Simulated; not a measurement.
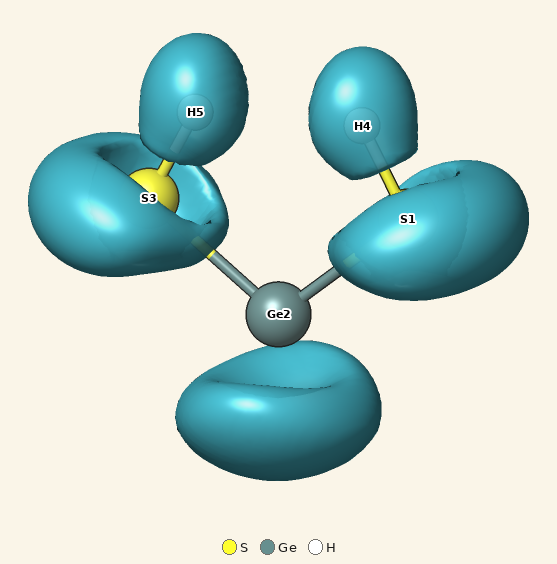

*GeH$_{2}$S$_{2}$ (SMILES [SH][Ge][SH]). Isosurface of the electron localisation function at 0.8 (cyan), seen at an oblique angle. Core shells and regions of very low density are left out.*

Geometry: PBE0-D4/def2-TZVP.

Theory: RKS PBE0-D4/def2-TZVPP.

The calculation's input:

```
crystal:
  periodic: [false, false, false]
  atoms:
    - {symbol: S, position_ang: [-1.585534, -0.528308, -0.565792]}
    - {symbol: Ge, position_ang: [-0.667819, 1.426520, 0.044230]}
    - {symbol: S, position_ang: [1.438941, 0.852872, 0.562091]}
    - {symbol: H, position_ang: [-0.541100, -1.356834, -0.403291]}
    - {symbol: H, position_ang: [1.405312, -0.467950, 0.321261]}
basis:
  gaussian: {orbitals: def2-TZVPP}
hamiltonian: {xc: pbe0, dispersion: d4}
output: {orbitals: {seedname: orbitals}}
```

Launched as:

```sh
dft run in.yaml --threads 4 --pin off --events-out ev --progress --plain --max-ram 10444MiB
```

Question: Describe the localisation domains.

Answer: The ELF exceeds this value in two regions around hydrogen nuclei, one lobe on Ge, pointing away from the bonds (lone pairs) and two regions wrapped around S (the valence shell of each).

Values along some short contacts:
Ge–S (2.24 Å): the ELF peaks at about 0.85 in the valence shell of S, 0.9 Å from its nucleus, and is about 0.75 at the midpoint. S–H (1.34 Å): the ELF climbs to about 1 towards the hydrogen, as it does in any bond to H.

Cost: the PBE0-D4/def2-TZVPP single point behind this (5 atoms in its input) needed 1.4 s on 4 threads of Intel Xeon Platinum 8259CL. The host was shared, and the program was a development build.
